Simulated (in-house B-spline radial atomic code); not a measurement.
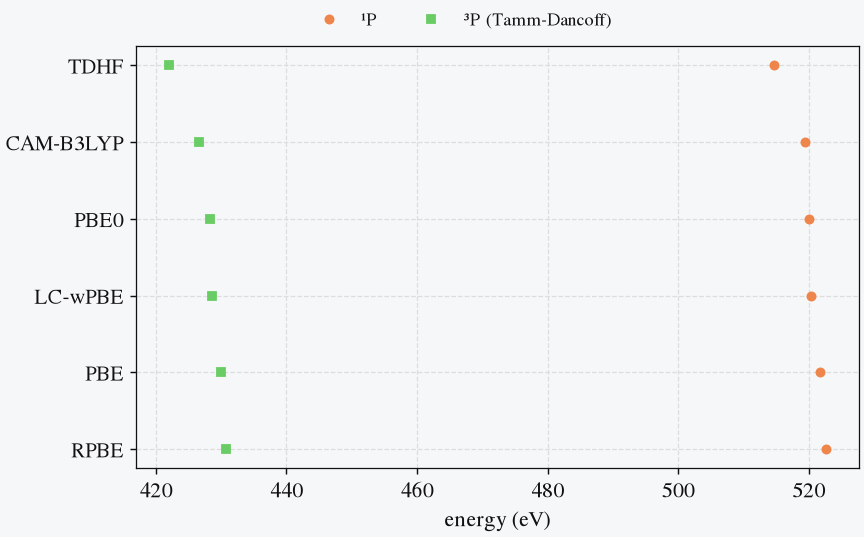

La⁵³⁺ (Z = 57), configuration [He] 2s2. All runs are linear response, scalar-relativistic (spin-free X2C), without spin-orbit coupling, computed with an in-house B-spline radial code. The plot shows the lowest ¹P (full response) and ³P (Tamm-Dancoff) excitations, 2s→2p, by CAM-B3LYP, LC-wPBE, PBE, PBE0, RPBE and TDHF.

> How far do the methods spread?

The ¹P energy runs from 514.7 eV (TDHF) to 522.7 eV (RPBE), the ³P energy from 422.0 eV (TDHF) to 430.7 eV (RPBE). The gap between the two (full singlet less Tamm-Dancoff triplet) is smallest for PBE (91.7 eV) and largest for CAM-B3LYP (92.9 eV).

Time and hardware: 6 timed runs behind this took 0.2 to 0.4 s of wall time each (median 0.25 s), on one thread of Arm Neoverse N1. The hosts were shared with other jobs, which can slow a run.
